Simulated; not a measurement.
**NaCl (model cell, started as zinc blende): from the cell to its phonons**

Aim: the vibrations of NaCl (model cell, started as zinc blende), their spectra, and whether the structure is stable.

Main program and level: unnamed code; DFT PBE, scalar-relativistic, plane waves, PAW; PAW set soft_1.

The structure was built from a prototype and need not be the compound's stable phase.

## Step 1: The starting structure

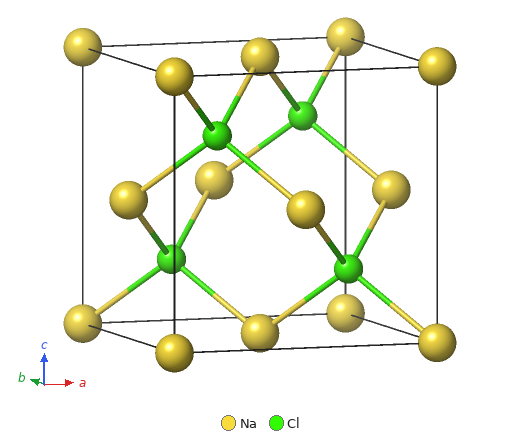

The starting structure, seen slightly off an axis (sodium yellow, chlorine green). This picture shows the conventional cell, with its axes. Bonds to atoms that aren't drawn are left out. Some periodic images of atoms are drawn too.

## Step 2: Relaxation

Harmonic phonons are second derivatives at a point where the forces vanish, and they are wanted at zero stress, so atoms and cell are relaxed first.

The input, input.yaml:

```yaml
crystal:
  lattice:
    - [0.0, 3.07173, 3.07173]
    - [3.07173, 0.0, 3.07173]
    - [3.07173, 3.07173, 0.0]
  atoms:
    - { symbol: Na, position: [0.0, 0.0, 0.0] }
    - { symbol: Cl, position: [0.25, 0.25, 0.25] }
kpoints:
  mp_grid: { grid: [6, 6, 6] }
hamiltonian:
  xc: pbe
  pseudopotentials: { kind: paw, paw: { folder: soft_1 } }
scf:
  occupations: { method: gaussian, width: 0.02 }
output:
  forces: true
  stress: true
  eigenvalues: true
relax:
  adjacent_minimum: "off"
  f_tol: 0.005
  max_steps: 80
  cell: { stress_tol: 0.05 }
```

On the command line:

```console
$ dft run input.yaml --threads 4 --pin off --max-ram 10240MiB --backend cpu --events-out ev --progress --plain --runs-dir out
```

Numbers of over 12 decimals in the logs are rounded to 6 here.

Log:

```text
Engine: dft, x86_64-unknown-linux-gnu
Pseudopotentials: kind: paw
Pseudopotential: Na, paw, valence charge 9, recommended cutoff 420 eV (normal), soft_1/Na.paw
Pseudopotential: Cl, paw, valence charge 7, recommended cutoff 420 eV (normal), soft_1/Cl.paw
Functional definition: PBE
  parameter kappa = 0.804
  parameter beta = 0.066725
  exchange = pbe_x(kappa = kappa, mu = beta*pi^2/3)
  correlation = pbe_c(beta = beta)
Crystal: 2 atoms, lattice volume = 57.967 Å³
Basis set: ecut = 420 eV, 1139 PW (Γ), exchange–correlation on 60×60×60 points (8 copies of the dense FFT grid, shifted against one another)
Bands: 12, of which v1, the nominal top of the filled ones, is band 8 counted from 1 (7 counted from 0)
Symmetry: 24 space group operations
Space group: F-43m (ITA 216), of the structure as read, at distance tolerance 3.9e-5 Å
k-points: 16 of 216 (time reversal used)
Non-local potential: Na, projectors of the file, l = 0: 3, l = 1: 2, l = 2: 1
Non-local potential: Cl, projectors of the file, l = 0: 2, l = 1: 2, l = 2: 1
PAW form: soft (Blöchl's): semilocal exchange-correlation on the pseudo side does not see the compensation charge
PAW one-centre angular grid: Na, 110 points (default); XC on 64 Gauss nodes
PAW one-centre angular grid: Cl, 110 points (default); XC on 64 Gauss nodes
Initial density: superposition of atomic densities (chi_scale 0.1, normalization cell, long waves kept (reshape's long-wave potential 0.00 eV rms))
Initial wavefunctions: pseudopotential atomic-orbital guess
Functional: x = pbe(κ = 0.804, μ = 0.219515), c = pbe(β = 0.066725)
SCF iter   1: F=—  HF=-2570.391610 eV  |F-HF|=—  |Δ(HF+E_count)|=         —  Δρ=6.51e-2  dr2=1.96e0  ethr=3.10e-3  ⟨swp⟩=6.1  Hψ=1299  notcnv=0
preconditioner: auto → none  [insulator: Δε(μ)=4.022 eV  Ē_g=12.174 eV  σ=0.020 eV  W_gap=1.00  n_scr=14 (ndim 8)  ℏωp=13.8 eV  f_vac=0.006  D(μ)=0.00/eV (n_scr^D=0)  ε∞_Penn≈2.3]
SCF iter   2: F=—  HF=-2569.442245 eV  |F-HF|=—  |Δ(HF+E_count)|=   9.49e-1  Δρ=1.28e-2  dr2=1.39e-1  ethr=3.10e-3  ⟨swp⟩=3.0  Hψ=576  notcnv=0
SCF iter   3: F=—  HF=-2569.411324 eV  |F-HF|=—  |Δ(HF+E_count)|=   3.09e-2  Δρ=4.74e-3  dr2=1.38e-2  ethr=8.71e-4  ⟨swp⟩=3.0  Hψ=367  notcnv=0
SCF iter   4: F=—  HF=-2569.412100 eV  |F-HF|=—  |Δ(HF+E_count)|=   7.76e-4  Δρ=1.13e-3  dr2=1.35e-3  ethr=8.60e-5  ⟨swp⟩=3.0  Hψ=426  notcnv=0
SCF iter   5: F=—  HF=-2569.412355 eV  |F-HF|=—  |Δ(HF+E_count)|=   2.55e-4  Δρ=2.10e-4  dr2=2.29e-5  ethr=8.41e-6  ⟨swp⟩=2.0  Hψ=320  notcnv=0
SCF iter   6: F=—  HF=-2569.412215 eV  |F-HF|=—  |Δ(HF+E_count)|=   1.40e-4  Δρ=2.99e-5  dr2=4.41e-7  ethr=1.43e-7  ⟨swp⟩=2.0  Hψ=357  notcnv=0
SCF iter   7: F=-2569.412215 eV  HF=-2569.412215 eV  |F-HF|=2.73e-10  |Δ(HF+E_count)|=   1.25e-7  Δρ=3.06e-6  dr2=3.25e-9  ethr=6.25e-10  ⟨swp⟩=6.7  Hψ=1101  notcnv=0
SCF 1 converged in 7 iterations: F = -2569.412215 eV  dr2 = 3.25e-9
  greatest PAW one-centre occupation: 0.999 electrons in one spin orbital (limit 2), on the Na atom at site 0 (counted from 0), in its partial waves of l = 0
relax step   1: F+E_penalty+E_count = -2569.41221470 eV  Δ(F+E_penalty+E_count) = +0.000e0 eV  max|allowed force component| = 2.313e-17 eV/Å  Δτ_max = 0.0000 Å  P = +1.014 GPa  Ω = 57.967 Å³  (7 SCF iters, dr2 threshold 1.00e-7 eV, accepted)
Crystal: 2 atoms, lattice volume = 59.559 Å³
Basis set: ecut = 420 eV, 1211 PW (Γ), exchange–correlation on 60×60×60 points (8 copies of the dense FFT grid, shifted against one another)
Initial density: handed on by an earlier stage of this run
Initial wavefunctions: those handed on with the density
iter 1 solved again at ethr=5.67e-6 eV; its pass at ethr=3.10e-3 eV (dr2=9.08e-4 eV) is discarded
SCF iter   1: F=—  HF=-2569.420084 eV  |F-HF|=—  |Δ(HF+E_count)|=         —  Δρ=1.08e-3  dr2=9.14e-4  ethr=5.67e-6  ⟨swp⟩=2.0  Hψ=1558  notcnv=0
preconditioner: auto → none  [insulator: Δε(μ)=4.940 eV  Ē_g=20.230 eV  σ=0.020 eV  W_gap=1.00  n_scr=14 (ndim 8)  ℏωp=18.0 eV  f_vac=0.256  D(μ)=0.00/eV (n_scr^D=0)  ε∞_Penn≈1.8]
SCF iter   2: F=—  HF=-2569.419679 eV  |F-HF|=—  |Δ(HF+E_count)|=   4.06e-4  Δρ=4.11e-4  dr2=1.07e-4  ethr=5.67e-6  ⟨swp⟩=2.0  Hψ=368  notcnv=0
SCF iter   3: F=—  HF=-2569.419483 eV  |F-HF|=—  |Δ(HF+E_count)|=   1.96e-4  Δρ=1.39e-4  dr2=1.00e-5  ethr=6.70e-7  ⟨swp⟩=2.2  Hψ=263  notcnv=0
SCF iter   4: F=—  HF=-2569.419484 eV  |F-HF|=—  |Δ(HF+E_count)|=   1.35e-6  Δρ=2.51e-5  dr2=6.02e-7  ethr=6.27e-8  ⟨swp⟩=2.4  Hψ=240  notcnv=0
SCF iter   5: F=-2569.419484 eV  HF=-2569.419484 eV  |F-HF|=4.92e-8  |Δ(HF+E_count)|=   1.61e-7  Δρ=7.63e-6  dr2=2.68e-8  ethr=1.25e-9  ⟨swp⟩=6.9  Hψ=1009  notcnv=0
SCF 2 converged in 5 iterations: F = -2569.419484 eV  dr2 = 2.68e-8
relax step   2: F+E_penalty+E_count = -2569.41948446 eV  Δ(F+E_penalty+E_count) = -7.270e-3 eV  max|allowed force component| = 1.662e-17 eV/Å  Δτ_max = 0.0000 Å  P = +0.472 GPa  Ω = 59.559 Å³  energy of the carried Pulay correction = -5.010e-5 eV  (5 SCF iters, dr2 threshold 2.00e-7 eV, accepted)
Crystal: 2 atoms, lattice volume = 61.021 Å³
Basis set: ecut = 420 eV, 1243 PW (Γ), exchange–correlation on 60×60×60 points (8 copies of the dense FFT grid, shifted against one another)
iter 1 solved again at ethr=4.87e-6 eV; its pass at ethr=3.10e-3 eV (dr2=7.79e-4 eV) is discarded
SCF iter   1: F=—  HF=-2569.422253 eV  |F-HF|=—  |Δ(HF+E_count)|=         —  Δρ=9.59e-4  dr2=7.54e-4  ethr=4.87e-6  ⟨swp⟩=2.0  Hψ=1528  notcnv=0
preconditioner: auto → none  [insulator: Δε(μ)=4.881 eV  Ē_g=20.169 eV  σ=0.020 eV  W_gap=1.00  n_scr=14 (ndim 8)  ℏωp=17.8 eV  f_vac=0.262  D(μ)=0.00/eV (n_scr^D=0)  ε∞_Penn≈1.8]
SCF iter   2: F=—  HF=-2569.421924 eV  |F-HF|=—  |Δ(HF+E_count)|=   3.29e-4  Δρ=3.65e-4  dr2=8.75e-5  ethr=4.71e-6  ⟨swp⟩=2.0  Hψ=368  notcnv=0
SCF iter   3: F=—  HF=-2569.421734 eV  |F-HF|=—  |Δ(HF+E_count)|=   1.90e-4  Δρ=1.25e-4  dr2=8.33e-6  ethr=5.47e-7  ⟨swp⟩=2.2  Hψ=263  notcnv=0
SCF iter   4: F=—  HF=-2569.421735 eV  |F-HF|=—  |Δ(HF+E_count)|=   1.33e-6  Δρ=2.18e-5  dr2=4.82e-7  ethr=5.21e-8  ⟨swp⟩=2.5  Hψ=241  notcnv=0
SCF iter   5: F=-2569.421736 eV  HF=-2569.421735 eV  |F-HF|=4.07e-8  |Δ(HF+E_count)|=   1.18e-7  Δρ=6.80e-6  dr2=2.19e-8  ethr=1.25e-9  ⟨swp⟩=6.9  Hψ=1003  notcnv=0
SCF 3 converged in 5 iterations: F = -2569.421736 eV  dr2 = 2.19e-8
relax step   3: F+E_penalty+E_count = -2569.42173552 eV  Δ(F+E_penalty+E_count) = -2.251e-3 eV  max|allowed force component| = 2.819e-17 eV/Å  Δτ_max = 0.0000 Å  P = +0.040 GPa  Ω = 61.021 Å³  energy of the carried Pulay correction = -9.418e-5 eV  (5 SCF iters, dr2 threshold 2.00e-7 eV, accepted)
Initial wavefunctions: pseudopotential atomic-orbital guess (no wavefunctions were taken with the density)
iter 1 solved again at ethr=9.77e-7 eV; its pass at ethr=3.10e-3 eV (dr2=1.56e-4 eV) is discarded
SCF iter   1: F=—  HF=-2569.420622 eV  |F-HF|=—  |Δ(HF+E_count)|=         —  Δρ=1.49e-4  dr2=4.81e-7  ethr=9.77e-7  ⟨swp⟩=3.0  Hψ=1801  notcnv=0
eigensolver tolerance schedule: the retry pair's looser diagonalisation over-reported the residual by 323.80 of it (diagonalisation noise at 0.11 of the residual, at the tolerance the schedule requests for it); recorded, not acted on — ethr = c·dr2/N_el stays at c = 1.0e-1
preconditioner: auto → none  [insulator: Δε(μ)=4.856 eV  Ē_g=12.737 eV  σ=0.020 eV  W_gap=1.00  n_scr=14 (ndim 8)  ℏωp=13.4 eV  f_vac=0.259  D(μ)=0.00/eV (n_scr^D=0)  ε∞_Penn≈2.1]
SCF iter   2: F=—  HF=-2569.421437 eV  |F-HF|=—  |Δ(HF+E_count)|=   8.15e-4  Δρ=7.42e-5  dr2=1.67e-7  ethr=3.01e-9  ⟨swp⟩=2.5  Hψ=358  notcnv=0
SCF iter   3: F=—  HF=-2569.421734 eV  |F-HF|=—  |Δ(HF+E_count)|=   2.97e-4  Δρ=3.57e-5  dr2=2.16e-8  ethr=1.04e-9  ⟨swp⟩=2.0  Hψ=263  notcnv=0
SCF iter   4: F=—  HF=-2569.421818 eV  |F-HF|=—  |Δ(HF+E_count)|=   8.37e-5  Δρ=1.19e-5  dr2=2.85e-9  ethr=1.35e-10  ⟨swp⟩=2.1  Hψ=303  notcnv=0
SCF iter   5: F=—  HF=-2569.421828 eV  |F-HF|=—  |Δ(HF+E_count)|=   1.00e-5  Δρ=2.38e-6  dr2=6.08e-10  ethr=1.78e-11  ⟨swp⟩=2.0  Hψ=304  notcnv=0
SCF iter   6: F=—  HF=-2569.421828 eV  |F-HF|=—  |Δ(HF+E_count)|=   3.61e-7  Δρ=5.07e-7  dr2=1.70e-10  ethr=3.80e-12  ⟨swp⟩=2.1  Hψ=244  notcnv=0
SCF iter   7: F=-2569.421828 eV  HF=-2569.421828 eV  |F-HF|=2.41e-11  |Δ(HF+E_count)|=   3.55e-9  Δρ=4.38e-8  dr2=7.41e-13  ethr=1.00e-12  ⟨swp⟩=4.9  Hψ=934  notcnv=0
SCF 4 converged in 7 iterations: F = -2569.421828 eV  dr2 = 7.41e-13
relax step   4: F+E_penalty+E_count = -2569.42182826 eV  Δ(F+E_penalty+E_count) = -9.274e-5 eV  max|allowed force component| = 2.602e-17 eV/Å  Δτ_max = 0.0000 Å  P = +0.039 GPa  Ω = 61.021 Å³  stress off target by 3.93e-2 GPa  SCF on the basis re-selected at this cell (its energy is not comparable with the rows above)  (7 SCF iters)
basis re-selected at this cell: Δ(F+E_penalty+E_count) = -9.274e-5 eV, ΔP = -0.000 GPa vs the last step (what re-selecting the basis moved, of the pressure what is left beyond the Pulay correction that the steps carried, after the strain that the cell walked since its last selection, with what the two solves' SCF thresholds leave and, on support functions, any second-order correction that the steps lacked; it is no m [...]
SCF converged after 7 iterations
Free energy (F): -2569.421828 eV
Harris-Foulkes:  -2569.421828 eV  (|F-HF|=2.41e-11)
Internal energy: -2569.421828 eV  (E = F + TS)
E sigma→0 (E₀):  -2569.421828 eV
Fermi energy:    1.197468 eV
--- Per-component energies (eV) ---
  E_band       = -267.726018
  E_kinetic    = 266.733004
  E_local      = -1912.295267  (includes V_loc(G=0)·N_el)
  E_nonlocal   = 309.510280
  E_hartree    = 667.433624
  E_xc         = -145.255183
  E_vxc        = -165.010713  (∫ρ·V_xc dr)
  E_paw        = -952.476096  (= ΣΔE_a)
  E_vpaw       = -101.530676  (= ΣTr[D̂ρ^β])
  E_aug_tail   = 0.000084  (compensation charges beyond the density's cutoff)
  E_ewald      = -803.072274
  E_smearing   = -0.000000  (= −TS)
  E_closure    = 0.000000  (closes the sum)
  Σ components = -2569.421828   (vs F -2569.421828, Δ=0.00e0)
--- Forces (eV/Å), atoms counted from 1 ---
  atom   1  Na    -0.00000000    -0.00000000    -0.00000000
  atom   2  Cl     0.00000000     0.00000000     0.00000000
  max |Σ_I F_I| component: 2.89e-17 eV/Å
--- Stress (GPa, compression-positive) ---
        0.039300      -0.000000      -0.000000
       -0.000000       0.039300       0.000000
       -0.000000       0.000000       0.039300
  P = ⅓ Tr σ = 0.0393 GPa (0.393 kbar)
--- Band table (eV; the first three rows and the last of 16) ---
  k-point 0: bands = [... 4 lower, -13.3097, -1.2304, -1.2304, -1.2304, 3.6252, 9.8083, 9.8083, 9.8083]
  k-point 1: bands = [... 4 lower, -13.2782, -1.5312, -1.2532, -1.2532, 4.2140, 9.1892, 9.9211, 9.9211]
  k-point 2: bands = [... 4 lower, -13.2144, -2.0209, -1.2978, -1.2978, 5.4285, 8.1637, 9.5373, 9.5373]
  k-point 15: bands = [... 4 lower, -13.1411, -1.9995, -1.6837, -1.5474, 6.3091, 8.0490, 8.7858, 9.7290]
--- Relaxed structure (3 steps of the walk, 3 accepted, 1 SCFs on fresh bases) ---
  F+E_penalty+E_count = -2569.42182826 eV   max|allowed force component| = 2.602e-17 eV/Å   (the final SCF, on the basis selected at the relaxed cell)
  cell:  # Å, volume = 61.0214 Å³
    - [0, 3.124765, 3.124765]
    - [3.124765, 0, 3.124765]
    - [3.124765, 3.124765, 0]
  atoms:
    - { symbol: Na, position: [0, 0, 0] }
    - { symbol: Cl, position: [0.250000, 0.250000, 0.250000] }
```

Elapsed: 1.6 s, on 4 threads of Intel Xeon Platinum 8488C (Sapphire Rapids), shared host; peak memory 0.45 GiB; 5.2 s of CPU time.

Step by step:

```
step  energy less that of the first step (eV)  largest force component (eV/Å)  pressure (GPa)  volume (Å³)
   1                                   0.0000                          0.0000            1.01        57.97
   2                                  -0.0073                          0.0000            0.47        59.56
   3                                  -0.0095                          0.0000            0.04        61.02
  4*                                  -0.0096                          0.0000            0.04        61.02
```

Relaxation steps marked * repeat the geometry before them on a plane-wave basis chosen anew for their cell, so energy and pressure can jump there.

The run keeps the 24 symmetry operations that it works with, so distortions that break them were not tested.

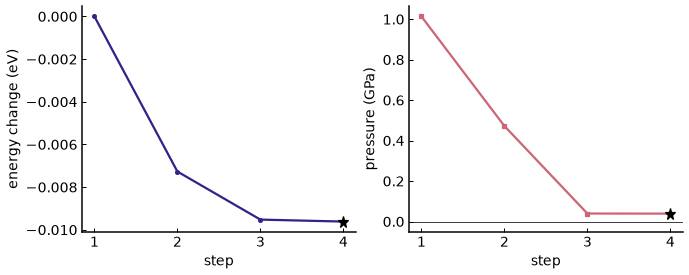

Energy and pressure along the relaxation. Stars mark steps on a basis chosen anew.

```
conventional cell, symmetrised  before  after  change
                         a (Å)   6.143  6.250  +1.7 %
                         b (Å)   6.143  6.250  +1.7 %
                         c (Å)   6.143  6.250  +1.7 %
              volume (Å³/atom)   28.98  30.51  +5.3 %
```

Final coordinates:

```xyz
2
Lattice="0.0000 3.1248 3.1248 3.1248 0.0000 3.1248 3.1248 3.1248 0.0000" Properties=species:S:1:pos:R:3 pbc="T T T"
Na    0.0000    0.0000    0.0000
Cl    1.5624    1.5624    1.5624
```

Numbers from this step:

| Quantity | Value |
| --- | --- |
| pressure | 0.03930 GPa |
| gap on the k-mesh | 4.856 eV |
| volume per atom | 30.51 Å³ |
| direct gap on mesh | 4.856 eV |

In this step the volume went from 28.98 to 30.51 Å³/atom.

## Step 3: Tight relaxation

Phonons need a cell at rest on their own settings, so the relaxation is repeated with tight tolerances on forces and stress, using the mesh and the filling of the phonon run that follows.

input.yaml, the sections that differ from step 2:

```yaml
crystal:
  lattice:
    - [0.0, 3.1247646155, 3.1247646155]
    - [3.1247646155, 0.0, 3.1247646155]
    - [3.1247646155, 3.1247646155, 0.0]
  atoms:
    - { symbol: Na, position: [0.0, 0.0, 0.0] }
    - { symbol: Cl, position: [0.25, 0.25, 0.25] }
kpoints:
  mp_grid: { grid: [8, 8, 8] }
scf:
  occupations: { method: fixed }
relax:
  adjacent_minimum: "off"
  f_tol: 0.001
  max_steps: 60
  cell: { stress_tol: 0.01 }
# hamiltonian, output: as in step 2
```

Log:

```text
[...]
Crystal: 2 atoms, lattice volume = 61.021 Å³
Basis set: ecut = 420 eV, 1243 PW (Γ), exchange–correlation on 60×60×60 points (8 copies of the dense FFT grid, shifted against one another)
Bands: 12, of which v1, the nominal top of the filled ones, is band 8 counted from 1 (7 counted from 0)
Symmetry: 24 space group operations
[...]
k-points: 29 of 512 (time reversal used)
[...]
k-point 28: bands = [... 4 lower, -13.1514, -1.8845, -1.8254, -1.5678, 6.5494, 8.2309, 8.5535, 9.1930]
--- Relaxed structure (3 steps of the walk, 3 accepted, 1 SCFs on fresh bases) ---
[...]
cell:  # Å, volume = 61.1637 Å³
    - [0, 3.127193, 3.127193]
    - [3.127193, 0, 3.127193]
    - [3.127193, 3.127193, 0]
  atoms:
    - { symbol: Na, position: [0, 0, 0] }
    - { symbol: Cl, position: [0.25, 0.25, 0.25] }
[key lines of the parts left out:]
SCF converged after 9 iterations
Free energy (F): -2569.421845 eV
Fermi energy:    -1.241861 eV
P = ⅓ Tr σ = 0.0001 GPa (0.001 kbar)
```

Wall time 2.6 s (4 threads); peak memory 0.45 GiB; 9 s of CPU time.

Little changed from the start: no atom moved by 0.005 Å and no cell edge by 0.1 %.

This step gave:

| Property | Result |
| --- | --- |
| pressure | 1.10e-4 GPa |
| gap on the k-mesh | 4.850 eV |
| volume per atom | 30.58 Å³ |
| direct gap on mesh | 4.850 eV |

The forces vanish by symmetry and the pressure is 0.000 GPa, within the tolerances set. The cell now holds 30.58 Å³/atom.

[end of part 1 of 3]

[Logs are printed without paths, hosts, clocks, repeated set-up lines and the standing remarks that a program may print on its own settings, such as how far it seeks lower states.]

[Hosts, paths, dates, database ids (printed as entryN), source tags and the programs' standing remarks are cut or masked in the printed files.]
